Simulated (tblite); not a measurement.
C4H4F3GaO2: geometry relaxation

System: C4H4F3GaO2, SMILES FC1=C(C(F)F)[O][GaH2-][O+]=C1.
Method: GFN2-xTB geometry optimisation, gas phase (tblite 0.8.0).

It belongs to a series of runs on one base structure; here: H on C replaced by CHF2.

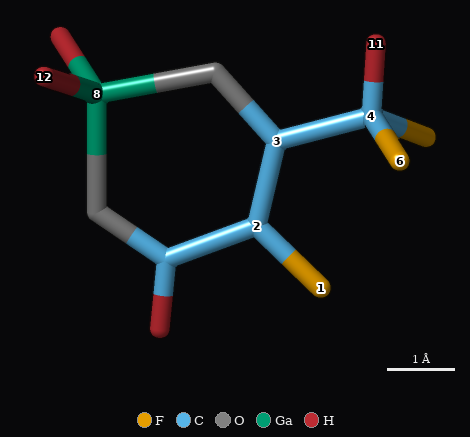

Fig. 1: The structure as given in the input (stick view, seen at a tilt; atoms are numbered from 1 in the order of the input). Sticks mark near contacts.

## Key numbers

```csv
quantity,value
outcome,converged
total energy,−929.5110 eV
hardware,"1 CPU thread, shared host"
peak memory,0.18 GiB
```

## Input
```
{"job": {"kind": "relax", "xc": "GFN2-xTB", "basis": "xTB"}, "charge": 0, "multiplicity": 1}
F     -1.240400     1.624700     1.234200
C     -0.301200     0.885300     0.608400
C     -0.673500    -0.192500    -0.116000
C     -2.141300    -0.519400    -0.253100
F     -2.825200     0.521100    -0.824000
F     -2.682200    -0.791400     1.000300
O      0.221200    -1.012500    -0.799800
Ga     2.036300    -0.789200    -0.635800
O      2.137800     0.749800     0.338900
C      1.105600     1.336000     0.806900
H     -2.268700    -1.430600    -0.881800
H      2.657500    -2.017300     0.200800
H      2.705200    -0.603400    -2.076900
H      1.268300     2.239000     1.375800
```

The first line tells a small driver script what to run in tblite; the rest is the geometry in Å.

Command:
```bash
OMP_NUM_THREADS=1 python <driver script> task.json out
```

## The program's output
```
step      E/eV     max force
  0    -928.72264    4.545
  1    -929.24200    2.694
  2    -929.37840    1.451
  3    -929.43960    0.693
  4    -929.46422    0.369
  5    -929.47635    0.343
  6    -929.49284    0.276
  7    -929.49899    0.202
  8    -929.50288    0.173
  9    -929.50492    0.101
 10    -929.50582    0.068
 11    -929.50621    0.051
 12    -929.50654    0.056
 13    -929.50687    0.054
 14    -929.50717    0.054
 15    -929.50745    0.040
 16    -929.50774    0.053
 17    -929.50805    0.049
 18    -929.50834    0.050
 19    -929.50856    0.060
 20    -929.50875    0.064
 21    -929.50898    0.059
 22    -929.50926    0.054
 23    -929.50949    0.041
 24    -929.50962    0.030
 25    -929.50969    0.023
 26    -929.50976    0.022
 27    -929.50985    0.026
 28    -929.50994    0.020
 29    -929.51000    0.019
 30    -929.51006    0.019
 31    -929.51011    0.017
 32    -929.51017    0.017
 33    -929.51022    0.026
 34    -929.51027    0.029
 35    -929.51033    0.027
 36    -929.51040    0.028
 37    -929.51047    0.029
 38    -929.51053    0.020
 39    -929.51058    0.019
 40    -929.51063    0.021
 41    -929.51068    0.018
 42    -929.51072    0.015
 43    -929.51076    0.018
 44    -929.51081    0.023
 45    -929.51087    0.019
 46    -929.51091    0.022
 47    -929.51095    0.020
 48    -929.51097    0.017
 49    -929.51099    0.014
 50    -929.51101    0.012
 51    -929.51103    0.011
 52    -929.51104    0.009
```

## Trajectory as extended XYZ (Å, eV, eV/Å), 16 of the 53 frames kept, from step=0 to step=52
```
14
Properties=species:S:1:pos:R:3:forces:R:3 step=0 energy=-928.72264
F    -1.2404    1.6247    1.2342    0.4440  -0.1320  -0.1990
C    -0.3012    0.8853    0.6084    2.3720   1.3630   0.9240
C    -0.6735   -0.1925   -0.1160    2.1970  -2.3930  -2.1370
C    -2.1413   -0.5194   -0.2531   -0.6650  -0.5670   0.1630
F    -2.8252    0.5211   -0.8240    0.3710  -0.7320   0.6130
F    -2.6822   -0.7914    1.0003    0.3610   0.4700  -1.2420
O     0.2212   -1.0125   -0.7998   -3.0830   2.5810   2.1190
Ga    2.0363   -0.7892   -0.6358    1.4140  -1.8880  -1.0900
O     2.1378    0.7498    0.3389   -1.9680   1.4380   1.0630
C     1.1056    1.3360    0.8069   -0.6480  -1.5880  -1.0760
H    -2.2687   -1.4306   -0.8818   -0.1170   0.3770   0.2220
H     2.6575   -2.0173    0.2008   -0.2610   0.5240  -0.1050
H     2.7052   -0.6034   -2.0769   -0.2860   0.1600   0.4520
H     1.2683    2.2390    1.3758   -0.1300   0.3880   0.2940
14
Properties=species:S:1:pos:R:3:forces:R:3 step=3 energy=-929.43960
F    -1.2183    1.6179    1.2242    0.1430   0.0490  -0.0230
C    -0.2472    0.8973    0.6191   -0.2510   0.2720   0.2660
C    -0.6390   -0.1995   -0.1316   -0.1140  -0.1560  -0.1160
C    -2.1446   -0.5353   -0.2507    0.3600   0.0750  -0.0640
F    -2.8132    0.4968   -0.8020   -0.0360  -0.0190   0.0590
F    -2.6719   -0.7746    0.9620   -0.0730   0.0430   0.0630
O     0.1568   -0.9624   -0.7585    0.0380   0.1320   0.1020
Ga    2.0986   -0.8578   -0.6746    0.4640  -0.4550  -0.2410
O     2.1012    0.7671    0.3505   -0.4660  -0.0340  -0.0380
C     1.0639    1.3308    0.8036    0.4800  -0.0450  -0.0870
H    -2.2782   -1.4247   -0.8790   -0.0600  -0.0940  -0.0800
H     2.6452   -2.0001    0.1985   -0.0880  -0.0230   0.1230
H     2.6922   -0.5964   -2.0633   -0.0910   0.1250  -0.1020
H     1.2538    2.2403    1.3797   -0.3060   0.1310   0.1400
14
Properties=species:S:1:pos:R:3:forces:R:3 step=7 energy=-929.49899
F    -1.2143    1.6423    1.2341    0.0290   0.0310   0.0040
C    -0.2553    0.9095    0.6343   -0.0670  -0.0260  -0.0350
C    -0.6346   -0.1922   -0.1275    0.0690   0.0300   0.0350
C    -2.1288   -0.5367   -0.2554   -0.0740  -0.0040   0.0290
F    -2.8133    0.4928   -0.7947    0.0360   0.0080  -0.0400
F    -2.6721   -0.7675    0.9593    0.0700  -0.0240  -0.0280
O     0.1760   -0.9485   -0.7472    0.0540   0.0950   0.0960
Ga    2.1521   -0.9170   -0.7080   -0.0960   0.0590   0.0160
O     2.0716    0.7463    0.3306   -0.0310   0.0650   0.0220
C     1.0662    1.3345    0.8044   -0.1310   0.0030   0.0300
H    -2.2817   -1.4293   -0.8844    0.0520   0.0380   0.0250
H     2.6370   -2.0147    0.2259    0.0400  -0.1480   0.1120
H     2.6825   -0.5747   -2.0903    0.0190   0.0440  -0.1610
H     1.2141    2.2546    1.3967    0.0280  -0.1710  -0.1040
14
Properties=species:S:1:pos:R:3:forces:R:3 step=10 energy=-929.50582
F    -1.2142    1.6506    1.2373   -0.0250   0.0100  -0.0050
C    -0.2627    0.9116    0.6353   -0.0370   0.0190   0.0100
C    -0.6331   -0.1901   -0.1246   -0.0640   0.0180   0.0120
C    -2.1290   -0.5362   -0.2551    0.0510   0.0030  -0.0160
F    -2.8106    0.4938   -0.7978    0.0260  -0.0090  -0.0070
F    -2.6672   -0.7693    0.9593    0.0180  -0.0090   0.0020
O     0.1866   -0.9401   -0.7383   -0.0120   0.0170   0.0430
Ga    2.1524   -0.9207   -0.7110    0.0340  -0.0080   0.0060
O     2.0647    0.7480    0.3288   -0.0020   0.0140   0.0030
C     1.0580    1.3313    0.8040    0.0080  -0.0220  -0.0190
H    -2.2771   -1.4275   -0.8837    0.0230  -0.0070  -0.0090
H     2.6388   -2.0294    0.2387   -0.0140   0.0090  -0.0430
H     2.6820   -0.5680   -2.1080   -0.0340  -0.0200   0.0200
H     1.2107    2.2456    1.3930    0.0280  -0.0140   0.0030
14
Properties=species:S:1:pos:R:3:forces:R:3 step=14 energy=-929.50717
F    -1.2197    1.6558    1.2379    0.0060   0.0140  -0.0050
C    -0.2683    0.9159    0.6370    0.0260   0.0180   0.0010
C    -0.6371   -0.1865   -0.1219    0.0530   0.0030   0.0080
C    -2.1257   -0.5371   -0.2569   -0.0210  -0.0050   0.0050
F    -2.8061    0.4927   -0.8003   -0.0150  -0.0050  -0.0090
F    -2.6629   -0.7716    0.9584   -0.0120  -0.0090  -0.0110
O     0.1876   -0.9363   -0.7285    0.0190  -0.0170   0.0080
Ga    2.1564   -0.9215   -0.7103   -0.0270   0.0210   0.0070
O     2.0635    0.7485    0.3273   -0.0260  -0.0210  -0.0110
C     1.0556    1.3295    0.8026   -0.0060   0.0300   0.0220
H    -2.2710   -1.4287   -0.8856    0.0160  -0.0070  -0.0090
H     2.6371   -2.0321    0.2335    0.0040  -0.0190  -0.0130
H     2.6752   -0.5705   -2.1086   -0.0200  -0.0110  -0.0080
H     1.2147    2.2411    1.3931    0.0040   0.0100   0.0160
14
Properties=species:S:1:pos:R:3:forces:R:3 step=17 energy=-929.50805
F    -1.2236    1.6626    1.2374    0.0400  -0.0100  -0.0270
C    -0.2698    0.9227    0.6387   -0.0020  -0.0110  -0.0120
C    -0.6340   -0.1837   -0.1185   -0.0330   0.0000   0.0080
C    -2.1244   -0.5383   -0.2583    0.0470   0.0100  -0.0040
F    -2.8050    0.4906   -0.8039   -0.0110  -0.0270   0.0070
F    -2.6619   -0.7751    0.9560   -0.0250  -0.0050  -0.0190
O     0.1915   -0.9364   -0.7190   -0.0080  -0.0030   0.0100
Ga    2.1556   -0.9187   -0.7081   -0.0160  -0.0090  -0.0010
O     2.0583    0.7457    0.3246   -0.0180   0.0290   0.0280
C     1.0546    1.3321    0.8044    0.0090   0.0090   0.0100
H    -2.2631   -1.4307   -0.8886    0.0080   0.0150   0.0080
H     2.6361   -2.0369    0.2259    0.0090  -0.0170  -0.0010
H     2.6657   -0.5749   -2.1099   -0.0110   0.0000  -0.0230
H     1.2192    2.2407    1.3971    0.0110   0.0200   0.0160
14
Properties=species:S:1:pos:R:3:forces:R:3 step=21 energy=-929.50898
F    -1.2226    1.6697    1.2326   -0.0240   0.0230   0.0030
C    -0.2698    0.9280    0.6384    0.0130   0.0110   0.0070
C    -0.6338   -0.1809   -0.1141    0.0230   0.0030   0.0020
C    -2.1194   -0.5390   -0.2596   -0.0490  -0.0090   0.0070
F    -2.8061    0.4841   -0.8069   -0.0040   0.0160  -0.0140
F    -2.6658   -0.7801    0.9500   -0.0060  -0.0080   0.0110
O     0.1932   -0.9381   -0.7077   -0.0060  -0.0090  -0.0010
Ga    2.1520   -0.9189   -0.7071    0.0030  -0.0150  -0.0140
O     2.0546    0.7480    0.3275    0.0560   0.0070   0.0170
C     1.0543    1.3372    0.8088    0.0080  -0.0010   0.0010
H    -2.2520   -1.4307   -0.8907    0.0170  -0.0150  -0.0110
H     2.6369   -2.0447    0.2175    0.0060   0.0010  -0.0010
H     2.6529   -0.5793   -2.1153   -0.0150   0.0040  -0.0030
H     1.2249    2.2442    1.4044   -0.0210  -0.0080  -0.0050
14
Properties=species:S:1:pos:R:3:forces:R:3 step=24 energy=-929.50962
F    -1.2236    1.6785    1.2283    0.0160   0.0020  -0.0100
C    -0.2691    0.9332    0.6389    0.0130   0.0030  -0.0010
C    -0.6338   -0.1781   -0.1100    0.0060   0.0040   0.0100
C    -2.1194   -0.5401   -0.2600   -0.0050   0.0010   0.0000
F    -2.8075    0.4802   -0.8108   -0.0010   0.0060  -0.0050
F    -2.6707   -0.7854    0.9463   -0.0020  -0.0020   0.0030
O     0.1932   -0.9402   -0.6984    0.0050   0.0090   0.0070
Ga    2.1503   -0.9228   -0.7089   -0.0030   0.0180   0.0050
O     2.0595    0.7525    0.3340    0.0000  -0.0230   0.0060
C     1.0566    1.3403    0.8121    0.0070  -0.0080  -0.0020
H    -2.2406   -1.4323   -0.8935   -0.0040  -0.0080  -0.0020
H     2.6387   -2.0510    0.2111    0.0060   0.0060  -0.0010
H     2.6399   -0.5816   -2.1213   -0.0130   0.0040   0.0030
H     1.2259    2.2465    1.4099   -0.0250  -0.0120  -0.0120
14
Properties=species:S:1:pos:R:3:forces:R:3 step=28 energy=-929.50994
F    -1.2204    1.6834    1.2245    0.0040   0.0180   0.0030
C    -0.2670    0.9349    0.6384   -0.0160  -0.0100  -0.0040
C    -0.6339   -0.1772   -0.1072   -0.0100  -0.0120  -0.0130
C    -2.1198   -0.5405   -0.2604    0.0110  -0.0030  -0.0020
F    -2.8079    0.4793   -0.8129    0.0070  -0.0090   0.0060
F    -2.6732   -0.7877    0.9448    0.0000   0.0070  -0.0070
O     0.1942   -0.9394   -0.6934    0.0010  -0.0120  -0.0030
Ga    2.1491   -0.9208   -0.7081    0.0080  -0.0060   0.0040
O     2.0625    0.7491    0.3388   -0.0020  -0.0020   0.0140
C     1.0588    1.3389    0.8128   -0.0090  -0.0070   0.0010
H    -2.2371   -1.4336   -0.8943   -0.0060   0.0110   0.0060
H     2.6410   -2.0513    0.2079    0.0050   0.0100  -0.0040
H     2.6314   -0.5813   -2.1230   -0.0100   0.0080  -0.0010
H     1.2216    2.2457    1.4099    0.0160   0.0080   0.0000
14
Properties=species:S:1:pos:R:3:forces:R:3 step=31 energy=-929.51011
F    -1.2175    1.6895    1.2218   -0.0100   0.0020  -0.0040
C    -0.2673    0.9354    0.6376    0.0030   0.0070   0.0030
C    -0.6346   -0.1775   -0.1064    0.0170   0.0000   0.0020
C    -2.1188   -0.5412   -0.2608   -0.0150  -0.0030   0.0000
F    -2.8073    0.4774   -0.8139    0.0010   0.0120  -0.0060
F    -2.6751   -0.7887    0.9427    0.0050   0.0030   0.0100
O     0.1950   -0.9408   -0.6896   -0.0030  -0.0140  -0.0030
Ga    2.1493   -0.9203   -0.7073    0.0010   0.0000  -0.0060
O     2.0638    0.7466    0.3444   -0.0060  -0.0040   0.0080
C     1.0590    1.3376    0.8139   -0.0040   0.0070   0.0070
H    -2.2350   -1.4336   -0.8946   -0.0070  -0.0130  -0.0090
H     2.6435   -2.0508    0.2048    0.0110  -0.0010   0.0050
H     2.6233   -0.5801   -2.1248   -0.0060   0.0090   0.0000
H     1.2210    2.2460    1.4100    0.0120  -0.0060  -0.0060
14
Properties=species:S:1:pos:R:3:forces:R:3 step=35 energy=-929.51033
F    -1.2166    1.6950    1.2173   -0.0120  -0.0180  -0.0160
C    -0.2675    0.9361    0.6368    0.0000  -0.0040  -0.0050
C    -0.6338   -0.1789   -0.1059   -0.0180   0.0000   0.0030
C    -2.1196   -0.5422   -0.2617    0.0120   0.0070  -0.0010
F    -2.8059    0.4779   -0.8155    0.0020  -0.0060   0.0020
F    -2.6753   -0.7878    0.9428    0.0020   0.0030  -0.0070
O     0.1948   -0.9448   -0.6868   -0.0020   0.0080   0.0140
Ga    2.1501   -0.9195   -0.7071   -0.0040  -0.0080   0.0040
O     2.0638    0.7412    0.3521    0.0030  -0.0090  -0.0060
C     1.0588    1.3363    0.8161    0.0080  -0.0050  -0.0040
H    -2.2366   -1.4354   -0.8958   -0.0040   0.0140   0.0120
H     2.6495   -2.0491    0.2036    0.0110  -0.0010  -0.0020
H     2.6143   -0.5752   -2.1264    0.0010   0.0090  -0.0040
H     1.2232    2.2459    1.4084    0.0020   0.0090   0.0100
14
Properties=species:S:1:pos:R:3:forces:R:3 step=38 energy=-929.51053
F    -1.2184    1.6979    1.2092   -0.0080   0.0020  -0.0020
C    -0.2670    0.9373    0.6354   -0.0060  -0.0030  -0.0020
C    -0.6344   -0.1795   -0.1041    0.0110  -0.0010  -0.0100
C    -2.1195   -0.5421   -0.2625    0.0020   0.0080   0.0080
F    -2.8045    0.4778   -0.8177   -0.0040  -0.0010   0.0010
F    -2.6756   -0.7868    0.9419   -0.0100   0.0040  -0.0010
O     0.1942   -0.9483   -0.6806    0.0130  -0.0100   0.0050
Ga    2.1497   -0.9202   -0.7068    0.0000  -0.0110  -0.0010
O     2.0642    0.7347    0.3594    0.0010   0.0050  -0.0040
C     1.0599    1.3352    0.8183   -0.0060  -0.0050  -0.0030
H    -2.2378   -1.4358   -0.8957    0.0060   0.0150   0.0110
H     2.6581   -2.0485    0.2015    0.0070   0.0040  -0.0120
H     2.6044   -0.5688   -2.1289    0.0020   0.0020   0.0100
H     1.2260    2.2466    1.4085   -0.0070  -0.0100   0.0000
14
Properties=species:S:1:pos:R:3:forces:R:3 step=42 energy=-929.51072
F    -1.2215    1.7003    1.2011    0.0100   0.0030  -0.0020
C    -0.2676    0.9379    0.6335    0.0010   0.0010  -0.0050
C    -0.6332   -0.1804   -0.1038   -0.0060  -0.0050   0.0080
C    -2.1190   -0.5403   -0.2619   -0.0050  -0.0030  -0.0030
F    -2.8040    0.4784   -0.8192    0.0040   0.0090   0.0040
F    -2.6776   -0.7844    0.9415    0.0030   0.0110   0.0060
O     0.1961   -0.9536   -0.6739   -0.0100  -0.0060   0.0030
Ga    2.1494   -0.9226   -0.7068    0.0010   0.0070  -0.0010
O     2.0640    0.7300    0.3646   -0.0060   0.0040  -0.0050
C     1.0597    1.3333    0.8195   -0.0020   0.0020   0.0000
H    -2.2378   -1.4338   -0.8937    0.0040  -0.0120  -0.0080
H     2.6678   -2.0476    0.1970    0.0090  -0.0100  -0.0040
H     2.5962   -0.5626   -2.1285    0.0060   0.0000   0.0020
H     1.2269    2.2448    1.4087   -0.0090  -0.0020   0.0060
14
Properties=species:S:1:pos:R:3:forces:R:3 step=45 energy=-929.51087
F    -1.2220    1.7033    1.1944    0.0010   0.0060   0.0010
C    -0.2680    0.9383    0.6308   -0.0040  -0.0050  -0.0020
C    -0.6331   -0.1824   -0.1028   -0.0180  -0.0040  -0.0030
C    -2.1199   -0.5395   -0.2618    0.0080  -0.0040  -0.0010
F    -2.8026    0.4807   -0.8197    0.0130  -0.0110   0.0010
F    -2.6789   -0.7800    0.9423    0.0030   0.0010  -0.0090
O     0.1958   -0.9594   -0.6683   -0.0120   0.0000   0.0070
Ga    2.1495   -0.9231   -0.7067    0.0030   0.0000   0.0130
O     2.0631    0.7269    0.3680    0.0080   0.0000  -0.0070
C     1.0588    1.3319    0.8203    0.0020  -0.0020  -0.0040
H    -2.2376   -1.4343   -0.8933   -0.0120   0.0090   0.0080
H     2.6778   -2.0481    0.1924    0.0030  -0.0040  -0.0070
H     2.5910   -0.5573   -2.1277    0.0090   0.0020  -0.0100
H     1.2253    2.2426    1.4099   -0.0020   0.0120   0.0140
14
Properties=species:S:1:pos:R:3:forces:R:3 step=49 energy=-929.51099
F    -1.2223    1.7066    1.1893    0.0020   0.0010  -0.0010
C    -0.2686    0.9388    0.6288    0.0030   0.0040   0.0020
C    -0.6343   -0.1838   -0.1018    0.0100   0.0020   0.0040
C    -2.1199   -0.5393   -0.2616   -0.0060   0.0010   0.0020
F    -2.8001    0.4814   -0.8209   -0.0020   0.0040  -0.0100
F    -2.6802   -0.7770    0.9422   -0.0050  -0.0050   0.0050
O     0.1943   -0.9646   -0.6625    0.0080  -0.0010   0.0020
Ga    2.1500   -0.9235   -0.7055    0.0030   0.0050  -0.0090
O     2.0631    0.7260    0.3692   -0.0020   0.0050   0.0030
C     1.0583    1.3313    0.8206    0.0000   0.0030   0.0030
H    -2.2390   -1.4340   -0.8919   -0.0120  -0.0070   0.0000
H     2.6859   -2.0501    0.1871   -0.0010  -0.0020  -0.0020
H     2.5887   -0.5536   -2.1281    0.0020  -0.0020   0.0040
H     1.2234    2.2414    1.4130    0.0000  -0.0070  -0.0040
14
Properties=species:S:1:pos:R:3:forces:R:3 step=52 energy=-929.51104
F    -1.2222    1.7083    1.1869    0.0010  -0.0020  -0.0020
C    -0.2687    0.9391    0.6281   -0.0020  -0.0030  -0.0030
C    -0.6339   -0.1846   -0.1013   -0.0050  -0.0050   0.0040
C    -2.1206   -0.5392   -0.2613   -0.0020  -0.0020  -0.0020
F    -2.7988    0.4818   -0.8227   -0.0010   0.0000   0.0020
F    -2.6814   -0.7761    0.9426   -0.0040   0.0070  -0.0020
O     0.1946   -0.9671   -0.6596    0.0060   0.0060   0.0040
Ga    2.1509   -0.9230   -0.7056    0.0020   0.0000  -0.0030
O     2.0632    0.7257    0.3701    0.0010   0.0010   0.0020
C     1.0582    1.3310    0.8210    0.0000  -0.0020   0.0010
H    -2.2424   -1.4343   -0.8908    0.0000  -0.0040   0.0010
H     2.6895   -2.0508    0.1844   -0.0030   0.0010  -0.0020
H     2.5882   -0.5518   -2.1280    0.0020   0.0000   0.0000
H     1.2226    2.2403    1.4140    0.0040   0.0030   0.0010
```

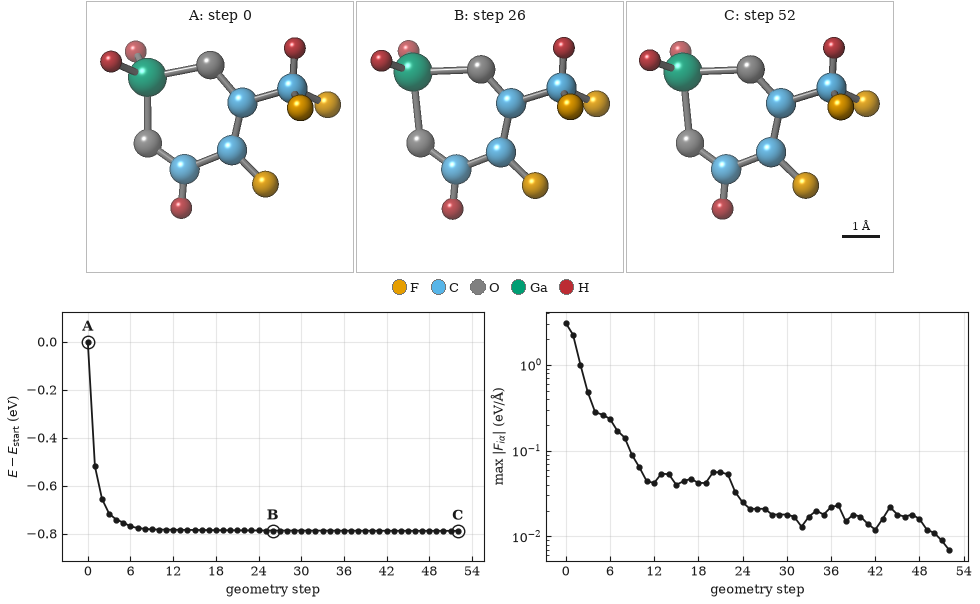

Fig. 2: Frames of the relaxation (ball-and-stick view, seen at a tilt) above the curves, on which the letters mark them (steps are counted from 0).

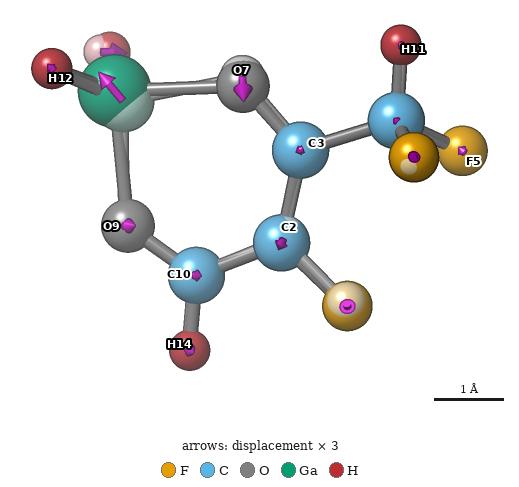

Fig. 3: Start (faint) and end (solid) with the displacements as pink arrows, magnified 3 times (ball-and-stick view, seen at a tilt). The two geometries are laid on each other by the best rigid fit. Over 52 geometry steps the energy falls by 0.788 eV. Largest force component: 3.1 eV/Å at the start, 0.007 eV/Å at the end. The atom that moves furthest after the best rigid fit is Ga8 (0.19 Å). By element the largest moves are Ga 0.19 Å, O 0.15 Å, H 0.14 Å, F 0.10 Å, C 0.07 Å. Distances before and after: Ga8–O9 1.825 → 1.971 Å, C3–O7 1.393 → 1.269 Å, O7–Ga8 1.836 → 1.957 Å, C2–C10 1.491 → 1.397 Å. Among the angles that change: H12–Ga8–H13 113.3° → 128.0°, O7–Ga8–O9 101.8° → 87.8°, C3–O7–Ga8 121.3° → 130.5°. (Atoms are counted from 1 in the order of the input.)

Time and hardware: the GFN2-xTB geometry optimisation behind this (14 atoms in its input) needed 0.37 s of wall time on one thread of Arm Neoverse V1. The machine was shared, so the time is rough.
